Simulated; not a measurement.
**B4PIr2: from a guess to a relaxed structure**

The task: take a trial cell of B4PIr2 to zero force and stress.

Program: an electronic-structure code. Level of theory: DFT PBE, scalar-relativistic, plane waves, PAW. These are calculated values, not measurements.

**1. The system as given**

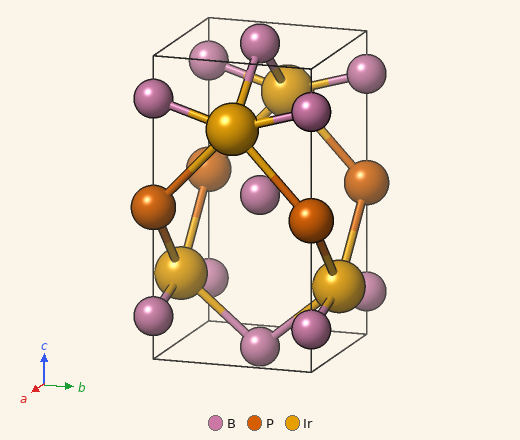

Start, viewed slightly off an axis; boron pink, phosphorus orange, iridium amber. Atoms on the faces are drawn again on the opposite ones.

Structure file:

```cif
data_structure
_symmetry_space_group_name_H-M 'P-4m2'
_symmetry_Int_Tables_number 115
_cell_length_a 3.6498
_cell_length_b 3.6498
_cell_length_c 6.8195
_cell_angle_alpha 90.000
_cell_angle_beta 90.000
_cell_angle_gamma 90.000
_cell_volume 90.84
loop_
_atom_site_label
_atom_site_type_symbol
_atom_site_symmetry_multiplicity
_atom_site_Wyckoff_symbol
_atom_site_fract_x
_atom_site_fract_y
_atom_site_fract_z
_atom_site_occupancy
B1 B 2 e 0.00000 0.00000 0.85866 1
B2 B 1 c 0.50000 0.50000 0.50000 1
B3 B 1 b 0.50000 0.50000 0.00000 1
P1 P 1 d 0.00000 0.00000 0.50000 1
Ir1 Ir 2 g 0.00000 0.50000 0.77943 1
```

The cell is invented: random cell by space group and Wyckoff sites (P-4m2, No. 115). The dimensions are guesses.

**2. A first look at the guess**

input.yaml reads:

```yaml
crystal:
  lattice:
    - [3.64984349, 0.0, 0.0]
    - [0.0, 3.64984349, 0.0]
    - [0.0, 0.0, 6.81945352]
  atoms:
    - { symbol: B, position: [0.0, 0.0, 0.85865558] }
    - { symbol: B, position: [0.0, 0.0, 0.14134442] }
    - { symbol: B, position: [0.5, 0.5, 0.5] }
    - { symbol: B, position: [0.5, 0.5, 0.0] }
    - { symbol: P, position: [0.0, 0.0, 0.5] }
    - { symbol: Ir, position: [0.0, 0.5, 0.77943207] }
    - { symbol: Ir, position: [0.5, 0.0, 0.22056793] }
basis:
  ecutwfc: 420
kpoints:
  mp_grid: { grid: [6, 6, 4] }
hamiltonian:
  xc: pbe
scf:
  occupations: { method: gaussian, width: 0.1 }
  lower_state_search: "off"
output:
  forces: true
  stress: true
  eigenvalues: true
```

Command:

```
dft run input.yaml --threads 1 --pin off --max-ram 2560MiB --backend cpu --events-out ev --progress --plain --runs-dir out
```

Output, shortened:

```text
[...]
SCF converged after 7 iterations
Free energy (F): -25243.323323 eV
[...]
E sigma→0 (E₀):  -25243.318162 eV
Entropy (-TS):   -0.010322 eV (-1.475 meV/atom)
Fermi energy:    12.180914 eV
[...]
--- Forces (eV/Å), atoms counted from 1 ---
  atom   1  B      0.00000000     0.00000000     2.50134391
  atom   2  B      0.00000000     0.00000000    -2.50134391
  atom   3  B     -0.00000000     0.00000000     0.00000000
  atom   4  B     -0.00000000     0.00000000     0.00000000
  atom   5  P      0.00000000     0.00000000     0.00000000
  atom   6  Ir     0.00000000     0.00000000    -3.57297801
  atom   7  Ir    -0.00000000     0.00000000     3.57297801
[...]
--- Stress (GPa, compression-positive) ---
       -0.609124       0.000000      -0.000000
        0.000000      -0.609124       0.000000
       -0.000000       0.000000     -10.433143
  P = ⅓ Tr σ = -3.8838 GPa (-38.838 kbar)
--- Band table (eV; the first three rows and the last of 30) ---
[...]
```

Run time: 4.2 s. Hardware: 1 thread of INTEL XEON PLATINUM 8581C at 2.10GHz (Emerald Rapids), shared host; peak memory 0.38 GiB.

From the probe: pressure -3.9 GPa, largest force 3.57 eV/Å, gap on this mesh none (metal). A guess like this is first relaxed loosely on the coarse mesh.

(Part 1 of 3 ends here.)
